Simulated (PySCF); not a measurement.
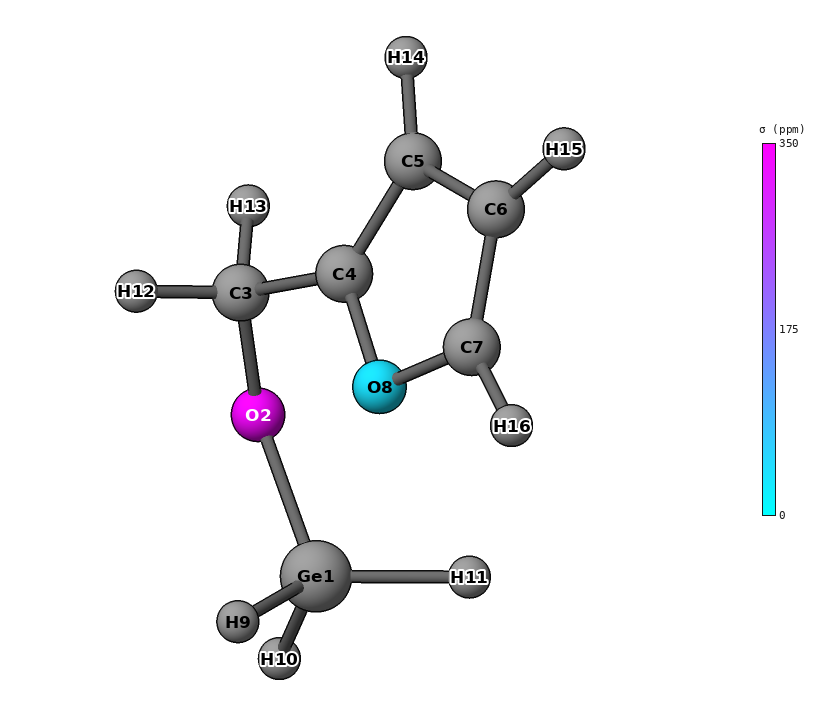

Atoms are coloured by their isotropic NMR shieldings (O only, the others grey). Geometry: an end point of a reaction path computed with GFN2-xTB. Method: GIAO PBE0/pcSseg-1 NMR shielding, non-relativistic, gas phase (PySCF 2.14.0).

Give the isotropic NMR shieldings of the O atoms atom by atom.

```
atom  σ (ppm)
  O2    337.3
  O8     38.7
```

The PBE0/pcSseg-1 NMR shielding run behind this (16 atoms in its input) took 30 s of wall time on one thread of Intel Xeon Platinum 8375C, with a peak memory of 1 GiB. The host was shared with other jobs.
